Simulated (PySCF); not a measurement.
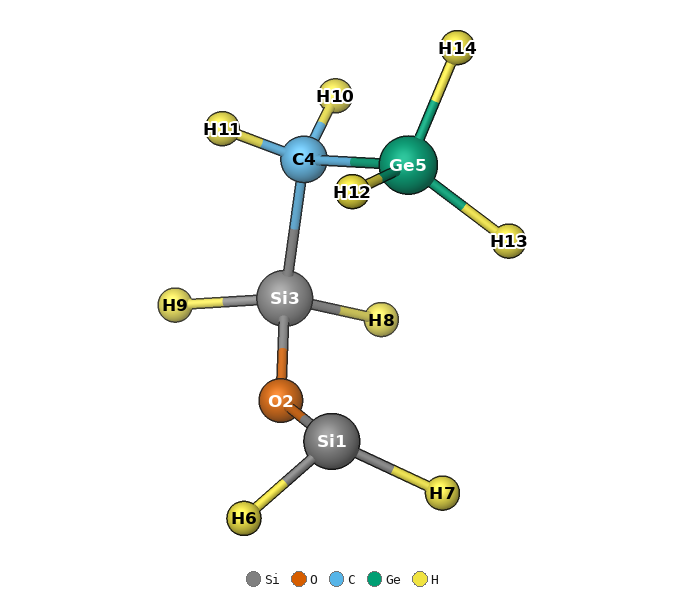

Charge 0, doublet. The computed structure is the end point of a GFN2-xTB optimisation. No frequency run is at hand to confirm it as a minimum. Properties computed with UKS B3LYP, def2-TZVP-core on Ge, pcH-1 on C H O Si, non-relativistic (PySCF 2.14.0).

Give the isotropic hyperfine couplings (Fermi-contact term alone) of Si1, O2, Si3, C4, H6, H7, H8, H9, H10, H11, H12, H13, H14.

| atom | isotope | a_iso (MHz) |
| --- | --- | --- |
| Si1 | 29Si | −576.5 |
| O2 | 17O | −10.2 |
| Si3 | 29Si | 0.6 |
| C4 | 13C | −0.8 |
| H6 | 1H | 99.8 |
| H7 | 1H | 101.6 |
| H8 | 1H | 0.3 |
| H9 | 1H | 0.6 |
| H10 | 1H | −1.3 |
| H11 | 1H | −0.3 |
| H12 | 1H | 33.6 |
| H13 | 1H | 15.4 |
| H14 | 1H | 44.4 |

The geometry is semi-empirical. Around Ge, Si such bond lengths and angles can be off by a tenth of an ångström or more and by several degrees, and values that hang on the shape move with them.

Time and hardware: the PySCF run behind this (14 atoms in its input) took 5 min of wall time on one thread of Intel Xeon at 2.5 GHz, with a peak memory of 1.3 GiB. The host was shared, so the time is rough.
